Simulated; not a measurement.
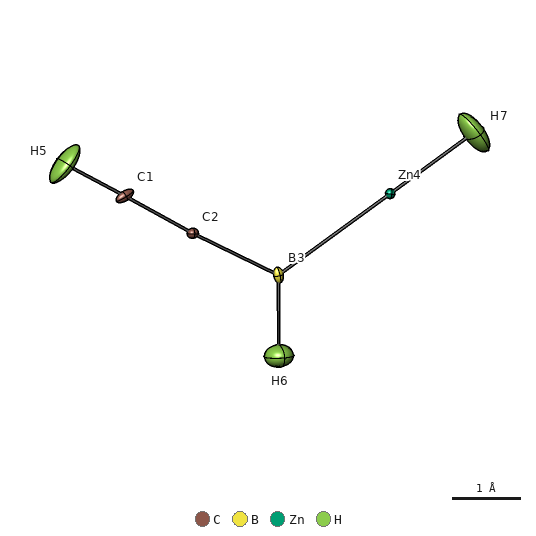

Displacement ellipsoids at the 50 % level, from the internal vibrations of the free molecule (harmonic, no overall translation or rotation; no half-axis is drawn under 0.075 Å). Vibrations computed with RKS PBE0-D4/def2-TZVP. Temperature: 100 K.

Give the displacement parameters, one line for each set of equivalent atoms.

```json
{"atom": "C1", "U_eq (Å²)": "0.0038", "rms amplitudes (Å)": "0.029, 0.031, 0.098"}
{"atom": "C2", "U_eq (Å²)": "0.0031", "rms amplitudes (Å)": "0.050, 0.058, 0.059"}
{"atom": "B3", "U_eq (Å²)": "0.0030", "rms amplitudes (Å)": "0.032, 0.044, 0.079"}
{"atom": "Zn4", "U_eq (Å²)": "0.00032", "rms amplitudes (Å)": "0.005, 0.008, 0.030"}
{"atom": "H5", "U_eq (Å²)": "0.0266", "rms amplitudes (Å)": "0.083, 0.157, 0.220"}
{"atom": "H6", "U_eq (Å²)": "0.0202", "rms amplitudes (Å)": "0.108, 0.143, 0.169"}
{"atom": "H7", "U_eq (Å²)": "0.0325", "rms amplitudes (Å)": "0.096, 0.194, 0.225"}
```

The PBE0-D4/def2-TZVP vibrational analysis behind this (7 atoms in its input) needed 1.8 min on 2 threads of Arm Neoverse V2. The command was `dft run in.yaml --threads 2 --pin off --events-out ev --progress --plain --max-ram 4352MiB`. The host was shared, so the time is rough. The program was a development build.
